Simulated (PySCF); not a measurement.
Atomic calculation, with input and output: Os⁺

- system: Os⁺, configuration 1s2 2s2 2p6 3s2 3p6 3d10 4s2 4p6 4d10 4f14 5s2 5p6 5d6 6s1, multiplicity 6.
- method: unrestricted CAM-B3LYP, def2-QZVPPD with ECP60, scalar-relativistic core potential (PySCF)

### Output (extracts)
```
damping factor = 0
level_shift factor = 0
DIIS = <class 'pyscf.scf.diis.CDIIS'>
diis_start_cycle = 1
diis_space = 10
diis_damp = 0
SCF conv_tol = 1e-09
SCF conv_tol_grad = None
number electrons alpha = 10  beta = 5
XC functionals = CAMB3LYP
    T. Yanai, D. P. Tew, and N. C. Handy.,  Chem. Phys. Lett. 393, 51 (2004)
cycle= 1 E= -90.1996836993791  delta_E= -0.00642  |g|= 0.0171  |ddm|= 0.253
cycle= 2 E= -90.1998013675496  delta_E= -0.000118  |g|= 0.00252  |ddm|= 0.0484
cycle= 3 E= -90.1998054440163  delta_E= -4.08e-06  |g|= 0.000488  |ddm|= 0.00917
cycle= 4 E= -90.1998056964672  delta_E= -2.52e-07  |g|= 0.000127  |ddm|= 0.00302
cycle= 5 E= -90.1998057042937  delta_E= -7.83e-09  |g|= 3.04e-05  |ddm|= 0.000208
cycle= 6 E= -90.1998057049799  delta_E= -6.86e-10  |g|= 1.35e-06  |ddm|= 0.000133
converged SCF energy = -90.1998057049799  <S^2> = 8.7514908  2S+1 = 6.0004969
```

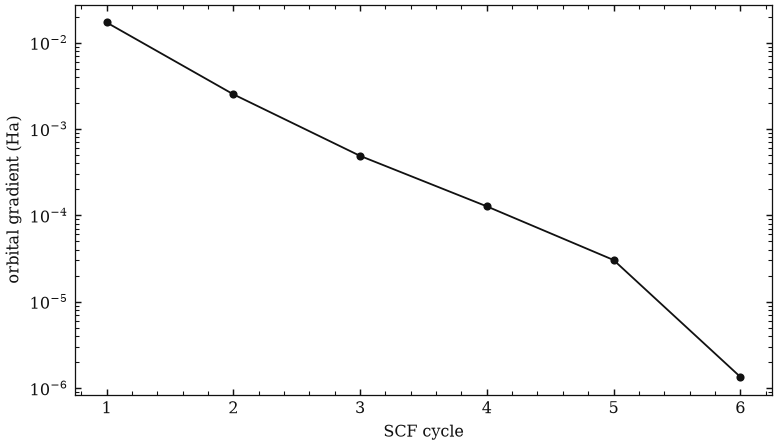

Convergence: orbital gradient against the SCF cycle. The residual falls at every step. It goes from 0.017 to 1.4×10⁻⁶ in 6 steps.

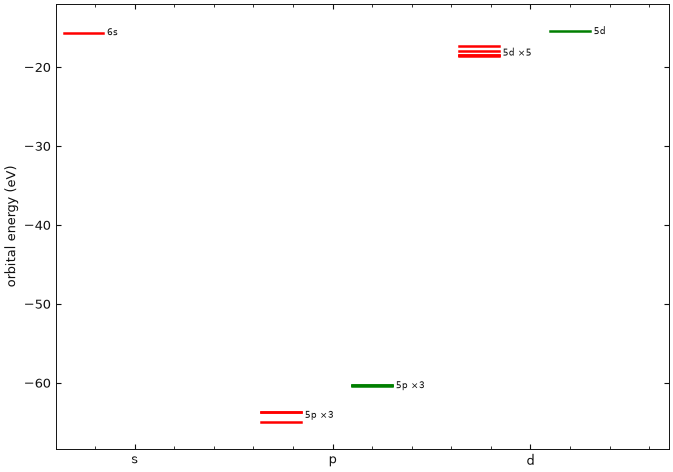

Orbital energies of the mean field, from the top down to −64.9 eV, by angular momentum, α spin at the left of each column and β at the right; ×n counts the orbitals under one label. The highest filled orbital is 5d β at −15.4 eV, the lowest empty one s β at −9.80 eV.

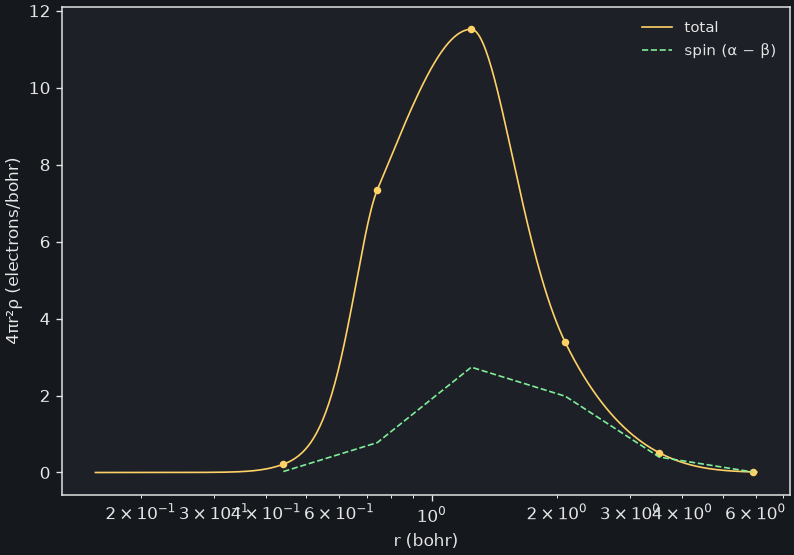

Spherically averaged radial density 4πr²ρ of the mean field (valence electrons alone, under a core potential) and its spin part; markers are the stored points, which are sparse, and the line is a monotone interpolation between them. The largest stored value is 11.5 electrons/bohr at r = 1.2 bohr. Root-mean-square radii of the shells: 5s 1.08, 5p 1.27, 5d 1.90, 6s 2.93 bohr.

### Input
```python
from pyscf import gto, scf, dft, mp, cc
mol = gto.M(atom="Os 0 0 0", charge=1, spin=5, symmetry="D2h",
            basis="def2-QZVPPD",
            ecp="def2-QZVPPD")
mf = dft.UKS(mol, xc="CAMB3LYP")
mf.irrep_nelec = {'Ag': (4, 1), 'B1g': (1, 1), 'B2g': (1, 0), 'B3g': (1, 0), 'B1u': (1, 1), 'B2u': (1, 1), 'B3u': (1, 1)}
mf.kernel()
```

The script is an equivalent of what the driver set up; the driver started from orbitals of its own, so the log can be shorter than this script's would be, and it computed the properties (radii, ⟨L²⟩, response) afterwards. It held the occupations shell by shell, which the script's counts by irreducible representation don't always enforce.

### Summary

- outcome: converged
- total energy (valence electrons, under a core potential): −90.199806 hartree
- ⟨S²⟩: 8.751
- ⟨L²⟩: 6.01
- SCF iterations: 6
- hardware: 1 CPU thread, shared host
- CPU time: 4.8 s (integrals apart)
